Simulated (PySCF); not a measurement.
C$_{5}$H$_{9}$N (charge +1): geometry relaxation (part 1 of 3)

The run: geometry relaxation of C$_{5}$H$_{9}$N, charge +1, multiplicity 2. Method and program: HF/3-21G, UHF (PySCF 2.14.0).

The atoms were displaced at random from an optimised geometry. The geometry is that of the parent species in another charge or spin state. Figures and captions count atoms from 1; the log counts them from 0 in places.

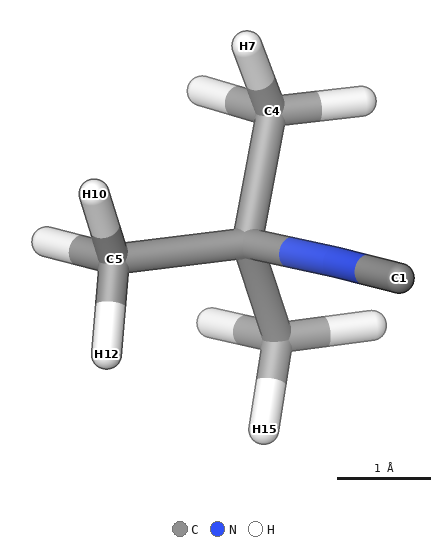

Fig. 1: The input geometry (stick view, seen at a tilt; atoms are numbered from 1 in the order of the input). Bond lengths as drawn: C–C 1.49 to 1.57 Å, C–H 1.04 to 1.19 Å and C–N 1.13 to 1.46 Å.

Input (input.py)
```python
import numpy
from pyscf import gto, scf, symm
from pyscf.hessian import thermo
from pyscf.geomopt.geometric_solver import kernel as optimise

system = gto.M(
    atom='start.xyz',
    charge=1,
    verbose=3,
    max_memory=1860,
    spin=1,
    basis='3-21g',
)

mf = scf.UHF(system)
mf.conv_tol = 1e-10
mf = mf.newton()
converged, mol_eq = optimise(mf, maxsteps=80)
print('converged:', converged)
print(mol_eq.tostring())

mf.reset(mol_eq)
system = mol_eq
mf.kernel()
e_tot = mf.e_tot
print('E(%s) = %.9f' % ('HF', e_tot))
hess = mf.Hessian().kernel()
modes = thermo.harmonic_analysis(system, hess)
print('frequencies (1/cm)', numpy.round(modes['freq_wavenumber'], 1))
symm.geom.TOLERANCE = 1e-3  # for the symmetry number
th = thermo.thermo(mf, modes['freq_au'], 298.15, 101325)
thermo.dump_thermo(system, th)
```

File start.xyz
```
15

C      2.157738    -0.398706     1.664649
N      1.251426    -0.226465     1.007114
C      0.124971    -0.012724     0.101418
C     -0.927026    -1.002781     0.575111
C      0.638607    -0.328904    -1.347715
C     -0.277813     1.410916     0.287828
H     -0.622643    -2.006865     0.411234
H     -1.872617    -0.870982    -0.130800
H     -1.226089    -0.805722     1.550813
H      0.959490    -1.328249    -1.465229
H     -0.241893    -0.190661    -2.039699
H      1.428301     0.387732    -1.585350
H     -0.615542     1.609251     1.307821
H     -1.156898     1.580570    -0.393599
H      0.488967     2.086423    -0.012166
```

Machine: 1 thread of Arm Neoverse V1, 24 GiB of memory available, shared host.

Launch command:
```bash
OMP_NUM_THREADS=1 python input.py
```

Output
```
#|     Arguments passed to driver run_optimizer():      |#
customengine              <pyscf.geomopt.geometric_solver.PySCFEngine object>
maxiter                   80
----------------------------------------------------------
Custom engine selected.
Bonds will be generated from interatomic distances less than 1.20 times sum of covalent radii
45 internal coordinates being used (instead of 45 Cartesians)
Internal coordinate system (atoms numbered from 1):
Distance 1-2
Distance 2-3
Distance 3-4
Distance 3-5
Distance 3-6
Distance 4-7
Distance 4-8
Distance 4-9
Distance 5-10
Distance 5-11
Distance 5-12
Distance 6-13
Distance 6-14
Distance 6-15
Angle 2-3-4
Angle 2-3-5
Angle 2-3-6
Angle 4-3-5
Angle 4-3-6
Angle 5-3-6
Angle 3-4-7
Angle 3-4-8
Angle 3-4-9
Angle 7-4-8
Angle 7-4-9
Angle 8-4-9
Angle 3-5-10
Angle 3-5-11
Angle 3-5-12
Angle 10-5-11
Angle 10-5-12
Angle 11-5-12
Angle 3-6-13
Angle 3-6-14
Angle 3-6-15
Angle 13-6-14
Angle 13-6-15
Angle 14-6-15
LinearAngleX 1-2-3
LinearAngleY 1-2-3
Dihedral 2-3-4-7
Dihedral 2-3-4-8
Dihedral 2-3-4-9
Dihedral 5-3-4-7
Dihedral 5-3-4-8
Dihedral 5-3-4-9
Dihedral 6-3-4-7
Dihedral 6-3-4-8
Dihedral 6-3-4-9
Dihedral 2-3-5-10
Dihedral 2-3-5-11
Dihedral 2-3-5-12
Dihedral 4-3-5-10
Dihedral 4-3-5-11
Dihedral 4-3-5-12
Dihedral 6-3-5-10
Dihedral 6-3-5-11
Dihedral 6-3-5-12
Dihedral 2-3-6-13
Dihedral 2-3-6-14
Dihedral 2-3-6-15
Dihedral 4-3-6-13
Dihedral 4-3-6-14
Dihedral 4-3-6-15
Dihedral 5-3-6-13
Dihedral 5-3-6-14
Dihedral 5-3-6-15
Translation-X 1-15
Translation-Y 1-15
Translation-Z 1-15
Rotation-A 1-15
Rotation-B 1-15
Rotation-C 1-15
<class 'geometric.internal.Distance'> : 14
<class 'geometric.internal.Angle'> : 24
<class 'geometric.internal.LinearAngle'> : 2
<class 'geometric.internal.Dihedral'> : 27
<class 'geometric.internal.TranslationX'> : 1
<class 'geometric.internal.TranslationY'> : 1
<class 'geometric.internal.TranslationZ'> : 1
<class 'geometric.internal.RotationA'> : 1
<class 'geometric.internal.RotationB'> : 1
<class 'geometric.internal.RotationC'> : 1
> ===== Optimization Info: ====
> Job type: Energy minimization
> Maximum number of optimization cycles: 80
> Initial / maximum trust radius (Angstrom): 0.100 / 0.300
> Convergence Criteria:
> Will converge when all 5 criteria are reached:
>  |Delta-E| < 1.00e-06
>  RMS-Grad  < 3.00e-04
>  Max-Grad  < 4.50e-04
>  RMS-Disp  < 1.20e-03
>  Max-Disp  < 1.80e-03
> === End Optimization Info ===

Geometry optimization cycle 1
Cartesian coordinates (Angstrom)
 Atom        New coordinates             dX        dY        dZ
   C   2.157738  -0.398706   1.664649    0.000000  0.000000  0.000000
   N   1.251426  -0.226465   1.007114    0.000000  0.000000  0.000000
   C   0.124971  -0.012724   0.101418    0.000000  0.000000  0.000000
   C  -0.927026  -1.002781   0.575111    0.000000  0.000000  0.000000
   C   0.638607  -0.328904  -1.347715    0.000000  0.000000  0.000000
   C  -0.277813   1.410916   0.287828    0.000000  0.000000  0.000000
   H  -0.622643  -2.006865   0.411234    0.000000  0.000000  0.000000
   H  -1.872617  -0.870982  -0.130800    0.000000  0.000000  0.000000
   H  -1.226089  -0.805722   1.550813    0.000000  0.000000  0.000000
   H   0.959490  -1.328249  -1.465229    0.000000  0.000000  0.000000
   H  -0.241893  -0.190661  -2.039699    0.000000  0.000000  0.000000
   H   1.428301   0.387732  -1.585350    0.000000  0.000000  0.000000
   H  -0.615542   1.609251   1.307821    0.000000  0.000000  0.000000
   H  -1.156898   1.580570  -0.393599    0.000000  0.000000  0.000000
   H   0.488967   2.086423  -0.012166    0.000000  0.000000  0.000000

WARN: Mole.unit (angstrom) is changed to Bohr

WARN: HOMO -0.315772087634777 >= LUMO -0.315772087634777

converged SCF energy = -247.269233123473  <S^2> = 1.1009105  2S+1 = 2.3245735
--------------- SecondOrderUHF_Scanner gradients ---------------
         x                y                z
0 C    -0.0370163407     0.0071198499    -0.0294075933
1 N     0.0020851296    -0.0005604152     0.0120741868
2 C     0.0109433197     0.0220544400     0.0272297265
3 C     0.0500973821    -0.0089783941     0.0699271506
4 C     0.0284195730    -0.0330251157     0.0017246188
5 C     0.0441009904    -0.0172206488     0.0124206836
6 H    -0.0068046305     0.0141297603    -0.0048995206
7 H    -0.0414265062     0.0026494818    -0.0334566728
8 H     0.0095769036    -0.0019852137    -0.0316788171
9 H    -0.0090441305     0.0173562618    -0.0026826583
10 H    -0.0237540090    -0.0012104114    -0.0170739746
11 H     0.0058158448     0.0078458857     0.0053085602
12 H    -0.0044168868    -0.0002756918     0.0068895118
13 H    -0.0195123753     0.0011090170    -0.0166745920
14 H    -0.0090642646    -0.0090088056     0.0002993905
----------------------------------------------
cycle 1: E = -247.269233123  dE = -247.269  norm(grad) = 0.148439
Step    0 : Gradient = 3.833e-02/8.649e-02 (rms/max) Energy = -247.2692331235
Hessian Eigenvalues: 2.30000e-02 2.30000e-02 2.30000e-02 ... 3.90360e-01 4.13877e-01 1.47319e+00

Geometry optimization cycle 2
Cartesian coordinates (Angstrom)
 Atom        New coordinates             dX        dY        dZ
   C   2.233929  -0.429375   1.659914    0.076191 -0.030669 -0.004735
   N   1.308791  -0.250816   1.000500    0.057365 -0.024351 -0.006614
   C   0.116064  -0.022118   0.092045   -0.008907 -0.009394 -0.009373
   C  -0.965954  -1.022670   0.541607   -0.038928 -0.019889 -0.033504
   C   0.630017  -0.312508  -1.331540   -0.008590  0.016396  0.016175
   C  -0.311569   1.440825   0.264709   -0.033756  0.029909 -0.023119
   H  -0.645666  -2.046842   0.402597   -0.023023 -0.039977 -0.008637
   H  -1.820395  -0.879341  -0.098994    0.052222 -0.008359  0.031806
   H  -1.288889  -0.844653   1.558180   -0.062800 -0.038931  0.007367
   H   0.963496  -1.338174  -1.414974    0.004006 -0.009925  0.050255
   H  -0.205524  -0.168449  -1.998376    0.036369  0.022212  0.041323
   H   1.415700   0.371155  -1.617313   -0.012601 -0.016577 -0.031963
   H  -0.635904   1.644917   1.275214   -0.020362  0.035666 -0.032607
   H  -1.156722   1.628940  -0.383593    0.000176  0.048370  0.010006
   H   0.471605   2.131943  -0.018546   -0.017362  0.045520 -0.006380
converged SCF energy = -247.286461829437  <S^2> = 1.1642715  2S+1 = 2.3784629
--------------- SecondOrderUHF_Scanner gradients ---------------
         x                y                z
0 C    -0.0101214291     0.0020871717    -0.0082064398
1 N     0.0003645563    -0.0021864546    -0.0010881460
2 C     0.0145191213    -0.0004441516     0.0140310143
3 C    -0.0015550831    -0.0009214311     0.0025239322
4 C     0.0023727077     0.0018602541    -0.0052939718
5 C     0.0000984804    -0.0028803348    -0.0033746928
6 H    -0.0024368664    -0.0004677436    -0.0037333455
7 H     0.0031977014    -0.0028299447     0.0031281211
8 H    -0.0028182363     0.0010704835    -0.0009325757
9 H    -0.0012754070    -0.0006681950     0.0014298800
10 H     0.0017626794     0.0000486581     0.0027245948
11 H    -0.0014923342     0.0001639702    -0.0003211241
12 H    -0.0016192252     0.0002254784    -0.0018699669
13 H     0.0005757494     0.0032487486     0.0020932577
14 H    -0.0015724148     0.0016934908    -0.0011105375
----------------------------------------------
cycle 2: E = -247.286461829  dE = -0.0172287  norm(grad) = 0.0275255
Step    1 : Displace = 5.410e-02/8.226e-02 (rms/max) Trust = 1.000e-01 (=) Grad = 7.107e-03/2.020e-02 (rms/max) E (change) = -247.2864618294 (-1.723e-02) Quality = 1.025
Hessian Eigenvalues: 2.29953e-02 2.30000e-02 2.30002e-02 ... 3.92748e-01 4.18693e-01 1.44222e+00

Geometry optimization cycle 3
Cartesian coordinates (Angstrom)
 Atom        New coordinates             dX        dY        dZ
   C   2.227234  -0.415149   1.687229   -0.006695  0.014226  0.027315
   N   1.307288  -0.243635   1.009030   -0.001503  0.007181  0.008530
   C   0.103271  -0.022670   0.076828   -0.012794 -0.000552 -0.015217
   C  -0.971224  -1.018009   0.531176   -0.005270  0.004661 -0.010431
   C   0.619188  -0.315022  -1.340513   -0.010829 -0.002513 -0.008974
   C  -0.314735   1.439118   0.269700   -0.003166 -0.001706  0.004991
   H  -0.630011  -2.039555   0.418270    0.015654  0.007287  0.015673
   H  -1.832409  -0.872520  -0.105796   -0.012013  0.006821 -0.006802
   H  -1.268062  -0.834430   1.557039    0.020827  0.010223 -0.001141
   H   0.963505  -1.337933  -1.430211    0.000009  0.000241 -0.015237
   H  -0.207140  -0.171045  -2.022493   -0.001616 -0.002595 -0.024117
   H   1.410908   0.366104  -1.618006   -0.004792 -0.005051 -0.000693
   H  -0.624947   1.632417   1.287990    0.010957 -0.012499  0.012776
   H  -1.157715   1.618521  -0.382955   -0.000993 -0.010419  0.000638
   H   0.483828   2.116640  -0.005856    0.012223 -0.015303  0.012690
converged SCF energy = -247.287692045861  <S^2> = 1.1856043  2S+1 = 2.3963341
--------------- SecondOrderUHF_Scanner gradients ---------------
         x                y                z
0 C    -0.0024948190     0.0003932101    -0.0026019725
1 N    -0.0048817324     0.0011840058    -0.0029300309
2 C     0.0111099773    -0.0014364866     0.0100895346
3 C    -0.0030575257     0.0001763376    -0.0028038553
4 C    -0.0018280705     0.0008864183    -0.0030207768
5 C    -0.0026976944     0.0000072788    -0.0014718279
6 H     0.0007304478    -0.0006901262    -0.0007652413
7 H     0.0011129037    -0.0000332214     0.0006710698
8 H    -0.0001835436     0.0008244030     0.0013046524
9 H     0.0002558807    -0.0009547476     0.0000575606
10 H     0.0012194409    -0.0000554698     0.0005179037
11 H    -0.0007955508    -0.0002961848     0.0002404472
12 H    -0.0001879484     0.0002424926     0.0000375538
13 H     0.0008822432    -0.0005938560     0.0008110366
14 H     0.0008159911     0.0003459462    -0.0001360540
----------------------------------------------
cycle 3: E = -247.287692046  dE = -0.00123022  norm(grad) = 0.0180584
Step    2 : Displace = 1.862e-02/3.137e-02 (rms/max) Trust = 1.414e-01 (+) Grad = 4.663e-03/1.508e-02 (rms/max) E (change) = -247.2876920459 (-1.230e-03) Quality = 1.279
Hessian Eigenvalues: 2.29329e-02 2.30000e-02 2.30002e-02 ... 3.91219e-01 4.15777e-01 1.42540e+00

Geometry optimization cycle 4
Cartesian coordinates (Angstrom)
 Atom        New coordinates             dX        dY        dZ
   C   2.224657  -0.412243   1.705712   -0.002577  0.002906  0.018483
   N   1.310744  -0.244228   1.012016    0.003456 -0.000593  0.002986
   C   0.088954  -0.022437   0.059025   -0.014317  0.000233 -0.017803
   C  -0.973834  -1.019140   0.528998   -0.002610 -0.001131 -0.002178
   C   0.616977  -0.313550  -1.346544   -0.002211  0.001472 -0.006031
   C  -0.316124   1.440839   0.267615   -0.001389  0.001721 -0.002085
   H  -0.626307  -2.039212   0.434491    0.003704  0.000344  0.016221
   H  -1.844245  -0.883063  -0.101527   -0.011837 -0.010543  0.004269
   H  -1.258821  -0.832982   1.556759    0.009241  0.001447 -0.000280
   H   0.965835  -1.334030  -1.435567    0.002330  0.003903 -0.005357
   H  -0.205396  -0.170855  -2.037758    0.001745  0.000190 -0.015265
   H   1.413860   0.366494  -1.618474    0.002952  0.000390 -0.000468
   H  -0.614851   1.622638   1.291251    0.010096 -0.009780  0.003261
   H  -1.160992   1.632984  -0.382134   -0.003277  0.014463  0.000820
   H   0.488521   2.111619  -0.002431    0.004694 -0.005021  0.003425
converged SCF energy = -247.288229871867  <S^2> = 1.2011657  2S+1 = 2.4092868
--------------- SecondOrderUHF_Scanner gradients ---------------
         x                y                z
0 C     0.0016925770    -0.0003884120     0.0008605873
1 N    -0.0067813386     0.0017702772    -0.0042221786
2 C     0.0077524945    -0.0022282801     0.0046455493
3 C    -0.0020368096    -0.0000730839    -0.0026682487
4 C    -0.0020919811     0.0001946557     0.0000299850
5 C    -0.0020325974     0.0018052780    -0.0005827998
6 H     0.0006536618    -0.0000338370     0.0012747289
7 H    -0.0002128278     0.0007856687    -0.0002757936
8 H     0.0006691327    -0.0005546202     0.0009315011
9 H     0.0006545259    -0.0001137711    -0.0000987116
10 H    -0.0002550063     0.0000787035    -0.0003206987
11 H     0.0006333108    -0.0000874925    -0.0000538331
12 H     0.0006885900    -0.0001496940     0.0004310917
13 H     0.0000843492    -0.0007707600    -0.0003937389
14 H     0.0005819190    -0.0002346326     0.0004425597
```

Run time: the PySCF run behind this (15 atoms in its input) took 74 s (wall time) on one thread of Arm Neoverse V1. The machine was shared with other jobs, which can slow a run.
